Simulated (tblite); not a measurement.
# Geometry relaxation of C₅H₉OSi (part 1 of 2)

The run: geometry relaxation of C₅H₉OSi, multiplicity 2. Method and program: GFN2-xTB geometry optimisation, gas phase (tblite 0.8.0).

It belongs to a series of runs on one base structure; here: H removed from sp3 C.

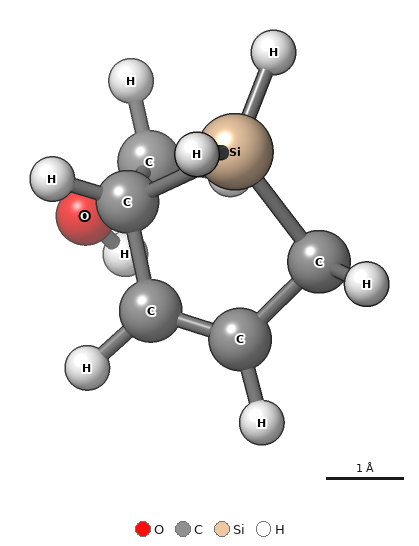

Fig. 1: The input geometry (ball-and-stick view, seen at a tilt).

## Results in brief

| quantity | value |
| --- | --- |
| outcome | converged |
| total energy | −571.2949 eV |
| hardware | 1 CPU thread, shared host |
| wall time | 0.75 s |
| peak memory | 0.18 GiB |

## Input
```
{"job": {"kind": "relax", "xc": "GFN2-xTB", "basis": "xTB"}, "charge": 0, "multiplicity": 2}
O     -2.169000    -1.291000     0.148900
C     -1.591200    -0.028300    -0.046800
C     -0.341300     0.029000     0.813200
C      0.568000    -1.027400     0.382100
C      1.418700    -0.777300    -0.521200
C      1.448900     0.564900    -1.135900
Si     0.628800     1.548000     0.221900
H     -2.215900    -1.795600    -0.688000
H     -2.306500     0.730500     0.258400
H     -1.341600     0.105400    -1.117300
H     -0.558400     0.076100     1.883500
H      0.501200    -2.048900     0.883300
H      2.148100    -1.553600    -0.882900
H      2.512300     0.931900    -1.271200
H     -0.235600     2.620700    -0.259100
H      1.525900     1.924400     1.319700
```

The first line tells a small driver script what to run in tblite; the rest is the geometry in Å.

Command:
```bash
OMP_NUM_THREADS=1 python <driver script> task.json out
```

## The program's output
```
step      E/eV     max force
  0    -569.92979    6.974
  1    -570.31143    3.970
  2    -570.55644    1.761
  3    -570.71851    1.577
  4    -570.82806    1.632
  5    -570.99595    1.222
  6    -571.02994    0.637
  7    -571.07162    0.437
  8    -571.09433    0.454
  9    -571.11368    0.377
 10    -571.12833    0.264
 11    -571.14074    0.311
 12    -571.15108    0.297
 13    -571.16158    0.271
 14    -571.17024    0.260
 15    -571.17660    0.309
 16    -571.18266    0.256
 17    -571.18970    0.207
 18    -571.19732    0.250
 19    -571.20410    0.243
 20    -571.21062    0.241
 21    -571.21717    0.276
 22    -571.22570    0.330
 23    -571.23331    0.365
 24    -571.24146    0.176
 25    -571.24526    0.138
 26    -571.24912    0.161
 27    -571.25146    0.157
 28    -571.25455    0.168
 29    -571.25667    0.155
 30    -571.25904    0.126
 31    -571.26087    0.100
 32    -571.26304    0.118
 33    -571.26478    0.114
 34    -571.26647    0.080
 35    -571.26754    0.092
 36    -571.26846    0.102
 37    -571.26948    0.101
 38    -571.27078    0.087
 39    -571.27204    0.076
 40    -571.27296    0.073
 41    -571.27355    0.067
 42    -571.27408    0.062
 43    -571.27468    0.064
 44    -571.27535    0.067
 45    -571.27610    0.067
 46    -571.27689    0.082
 47    -571.27768    0.072
 48    -571.27834    0.060
 49    -571.27880    0.063
 50    -571.27919    0.070
 51    -571.27969    0.070
 52    -571.28037    0.067
 53    -571.28117    0.075
 54    -571.28187    0.072
 55    -571.28243    0.067
 56    -571.28300    0.064
 57    -571.28361    0.067
 58    -571.28418    0.080
 59    -571.28466    0.095
 60    -571.28517    0.093
 61    -571.28582    0.077
 62    -571.28666    0.084
 63    -571.28750    0.084
 64    -571.28820    0.056
 65    -571.28875    0.050
 66    -571.28926    0.058
 67    -571.28977    0.052
 68    -571.29018    0.048
 69    -571.29048    0.050
 70    -571.29075    0.046
 71    -571.29103    0.051
 72    -571.29130    0.058
 73    -571.29149    0.040
 74    -571.29162    0.027
 75    -571.29172    0.024
 76    -571.29184    0.038
 77    -571.29199    0.047
 78    -571.29216    0.042
 79    -571.29232    0.026
 80    -571.29244    0.024
 81    -571.29254    0.029
 82    -571.29264    0.029
 83    -571.29275    0.025
 84    -571.29285    0.021
 85    -571.29292    0.019
 86    -571.29300    0.022
 87    -571.29307    0.021
 88    -571.29313    0.017
 89    -571.29316    0.013
 90    -571.29319    0.014
 91    -571.29323    0.016
 92    -571.29329    0.021
 93    -571.29337    0.023
 94    -571.29344    0.025
 95    -571.29350    0.024
 96    -571.29356    0.022
 97    -571.29366    0.032
 98    -571.29382    0.037
 99    -571.29399    0.033
100    -571.29412    0.029
101    -571.29418    0.024
102    -571.29423    0.026
103    -571.29430    0.030
104    -571.29445    0.031
105    -571.29453    0.026
106    -571.29462    0.023
107    -571.29470    0.017
108    -571.29477    0.021
109    -571.29480    0.012
110    -571.29481    0.011
111    -571.29483    0.011
112    -571.29485    0.012
113    -571.29488    0.011
114    -571.29491    0.010
115    -571.29492    0.007
```

## Trajectory as extended XYZ (Å, eV, eV/Å), 14 of the 116 frames kept, from step=0 to step=115
```
16
Properties=species:S:1:pos:R:3:forces:R:3 step=0 energy=-569.92979
O    -2.1690   -1.2910    0.1489   -0.8550  -0.9630  -0.6440
C    -1.5912   -0.0283   -0.0468   -0.0250  -0.5260  -0.2100
C    -0.3413    0.0290    0.8132   -0.0280   1.5350   0.0720
C     0.5680   -1.0274    0.3821   -3.1990  -3.1940   4.5720
C     1.4187   -0.7773   -0.5212    4.4820   0.9190  -5.2640
C     1.4489    0.5649   -1.1359    2.1450  -0.3810   2.1360
Si    0.6288    1.5480    0.2219   -0.2970   0.6960  -0.3080
H    -2.2159   -1.7956   -0.6880    0.0710   0.4230   0.6510
H    -2.3065    0.7305    0.2584   -0.1700   0.2430   0.0290
H    -1.3416    0.1054   -1.1173   -0.0060   0.1500   0.4580
H    -0.5584    0.0761    1.8835   -0.2650  -0.5590  -0.2610
H     0.5012   -2.0489    0.8833    0.0950   1.2900  -0.5690
H     2.1481   -1.5536   -0.8829   -0.7410   0.7570   0.2070
H     2.5123    0.9319   -1.2712   -1.2370  -0.6350  -0.9330
H    -0.2356    2.6207   -0.2591    0.0160   0.1050   0.0820
H     1.5259    1.9244    1.3197    0.0130   0.1390  -0.0160
16
Properties=species:S:1:pos:R:3:forces:R:3 step=9 energy=-571.11368
O    -2.3030   -1.2876    0.1242   -0.1700  -0.0440   0.0410
C    -1.6326   -0.0566   -0.0367   -0.0140  -0.0370  -0.0400
C    -0.3473    0.0419    0.7989    0.2120   0.0610  -0.0500
C     0.5699   -1.0646    0.4141    0.0880  -0.0060   0.0820
C     1.5393   -0.7704   -0.5186   -0.0100  -0.1520  -0.0690
C     1.7287    0.5676   -0.8449   -0.3150  -0.1250   0.0730
Si    0.6350    1.6063    0.2555    0.1750   0.1400   0.0240
H    -2.1995   -1.8207   -0.6676    0.0990  -0.0630   0.0800
H    -2.3335    0.7249    0.2731    0.0370   0.0790   0.0100
H    -1.3665    0.0958   -1.0840   -0.0720   0.0900  -0.1300
H    -0.6203   -0.0148    1.8532   -0.0040  -0.0620  -0.0250
H     0.4621   -2.0370    0.8764   -0.0210   0.0500  -0.1970
H     2.1348   -1.5594   -0.9729   -0.0280   0.1330   0.1470
H     2.4612    0.8624   -1.5730    0.0010   0.0420  -0.0800
H    -0.2413    2.6796   -0.2716    0.2460  -0.2740   0.0800
H     1.5055    2.0415    1.3626   -0.2250   0.1670   0.0530
16
Properties=species:S:1:pos:R:3:forces:R:3 step=18 energy=-571.19732
O    -2.3633   -1.2324    0.1087   -0.1100   0.0000   0.0450
C    -1.6332   -0.0381   -0.0505    0.0000   0.0340  -0.0020
C    -0.3338    0.0220    0.7808    0.1030   0.0390  -0.0030
C     0.5758   -1.0881    0.3912   -0.1230  -0.0460   0.0940
C     1.5462   -0.7909   -0.5316    0.0970  -0.0130   0.1020
C     1.7288    0.5529   -0.8393   -0.1770  -0.0040   0.1000
Si    0.6794    1.5943    0.2995   -0.0260   0.0930  -0.0360
H    -2.1074   -1.8742   -0.5612    0.1450   0.0240   0.1080
H    -2.2925    0.7641    0.2877   -0.0520   0.0510   0.0310
H    -1.4075    0.1286   -1.1067    0.0790   0.0390  -0.0790
H    -0.6279   -0.0478    1.8309    0.0590  -0.0900  -0.0510
H     0.4291   -2.0768    0.8005    0.0070   0.0000  -0.0740
H     2.1735   -1.5684   -0.9506   -0.0660   0.0380  -0.0700
H     2.3935    0.8527   -1.6270    0.1300   0.0740  -0.0080
H    -0.1687    2.6354   -0.3003    0.0590  -0.0840  -0.0050
H     1.4004    2.1757    1.4564   -0.1260  -0.1530  -0.1520
16
Properties=species:S:1:pos:R:3:forces:R:3 step=27 energy=-571.25146
O    -2.4128   -1.1596    0.0765    0.0370  -0.0850  -0.0410
C    -1.6400    0.0045   -0.0527    0.0200   0.0000  -0.0060
C    -0.3371   -0.0072    0.7690   -0.0060   0.1030   0.0170
C     0.5562   -1.1213    0.3526   -0.1180   0.0330   0.0140
C     1.5522   -0.8017   -0.5340   -0.0060   0.0060  -0.0150
C     1.7282    0.5464   -0.8175   -0.0430   0.0410  -0.0110
Si    0.6440    1.5805    0.2810    0.0350   0.0490   0.1030
H    -1.9293   -1.8828   -0.3411   -0.0580  -0.0080   0.1020
H    -2.2743    0.8236    0.2943   -0.0100  -0.0340  -0.0040
H    -1.3891    0.1799   -1.1074   -0.0290   0.0080  -0.0330
H    -0.6127   -0.1140    1.8204   -0.0110   0.0110  -0.0200
H     0.3926   -2.1247    0.7195    0.0170   0.0320  -0.0300
H     2.1764   -1.5643   -0.9762    0.0190  -0.0470  -0.0510
H     2.4031    0.8748   -1.5851    0.1560   0.0040  -0.0190
H    -0.1506    2.6203   -0.3840   -0.0110  -0.0920   0.0250
H     1.2857    2.1547    1.4733    0.0080  -0.0210  -0.0300
16
Properties=species:S:1:pos:R:3:forces:R:3 step=35 energy=-571.26754
O    -2.4168   -1.1616    0.0736    0.0260  -0.0250   0.0140
C    -1.6505    0.0078   -0.0610    0.0070   0.0030  -0.0020
C    -0.3476    0.0076    0.7581    0.0210   0.0180   0.0030
C     0.5340   -1.1063    0.3238    0.0170  -0.0120   0.0300
C     1.5395   -0.7901   -0.5544    0.0240  -0.0060  -0.0210
C     1.7506    0.5568   -0.8173   -0.0050   0.0280   0.0310
Si    0.6568    1.5827    0.2847   -0.0120   0.0190   0.0450
H    -1.8969   -1.9120   -0.2392   -0.0100   0.0580   0.0240
H    -2.2947    0.8180    0.2872   -0.0160  -0.0050  -0.0280
H    -1.3956    0.1893   -1.1148   -0.0720  -0.0470  -0.0330
H    -0.6227   -0.1099    1.8087    0.0160   0.0180  -0.0100
H     0.3802   -2.1102    0.6896   -0.0320  -0.0280  -0.0290
H     2.1503   -1.5597   -1.0034    0.0280  -0.0490  -0.0370
H     2.4828    0.8738   -1.5412   -0.0030   0.0070   0.0440
H    -0.1764    2.5816   -0.3903    0.0300   0.0170   0.0330
H     1.2994    2.1412    1.4843   -0.0190   0.0050  -0.0650
16
Properties=species:S:1:pos:R:3:forces:R:3 step=44 energy=-571.27535
O    -2.4165   -1.1680    0.1065   -0.0090   0.0300   0.0160
C    -1.6619    0.0040   -0.0682    0.0020   0.0090   0.0160
C    -0.3501    0.0114    0.7399    0.0040   0.0340  -0.0110
C     0.5224   -1.1093    0.2982    0.0250   0.0070  -0.0050
C     1.5432   -0.7935   -0.5635   -0.0030   0.0460  -0.0310
C     1.7747    0.5560   -0.7934    0.0020   0.0670   0.0010
Si    0.6615    1.5850    0.2863   -0.0200   0.0210   0.0330
H    -1.8691   -1.9147   -0.1595   -0.0270  -0.0410  -0.0060
H    -2.3046    0.8204    0.2677   -0.0110  -0.0030   0.0090
H    -1.4354    0.1608   -1.1339    0.0190  -0.0390   0.0320
H    -0.6196   -0.1013    1.7932    0.0070  -0.0150  -0.0340
H     0.3463   -2.1186    0.6374   -0.0300  -0.0330  -0.0130
H     2.1439   -1.5614   -1.0312    0.0230  -0.0280   0.0230
H     2.5278    0.8875   -1.4884    0.0060  -0.0330   0.0080
H    -0.1709    2.5900   -0.3814    0.0360  -0.0020  -0.0030
H     1.3005    2.1606    1.4788   -0.0230  -0.0190  -0.0340
16
Properties=species:S:1:pos:R:3:forces:R:3 step=53 energy=-571.28117
O    -2.4325   -1.1705    0.1682    0.0190  -0.0350  -0.0270
C    -1.6738   -0.0103   -0.0630   -0.0210  -0.0060   0.0140
C    -0.3499    0.0171    0.7224   -0.0200   0.0380  -0.0010
C     0.5156   -1.1019    0.2636    0.0020  -0.0130  -0.0200
C     1.5553   -0.7815   -0.5704    0.0130   0.0370   0.0070
C     1.7995    0.5697   -0.7768    0.0290   0.0490  -0.0040
Si    0.6610    1.5941    0.2834    0.0300   0.0250   0.0000
H    -1.9065   -1.9337   -0.0986   -0.0480   0.0180   0.0140
H    -2.3164    0.8140    0.2539    0.0400   0.0360  -0.0210
H    -1.4532    0.1017   -1.1357   -0.0420   0.0020   0.0360
H    -0.6033   -0.1062    1.7779    0.0050   0.0060   0.0060
H     0.2993   -2.1185    0.5508    0.0020  -0.0700   0.0270
H     2.1631   -1.5491   -1.0281    0.0250  -0.0250  -0.0140
H     2.5808    0.8937   -1.4436   -0.0110   0.0170   0.0090
H    -0.1394    2.6187   -0.3950    0.0110  -0.0480  -0.0060
H     1.2928    2.1713    1.4797   -0.0340  -0.0310  -0.0210
```

Hardware: one thread of Arm Neoverse V1. The machine was shared with other jobs.
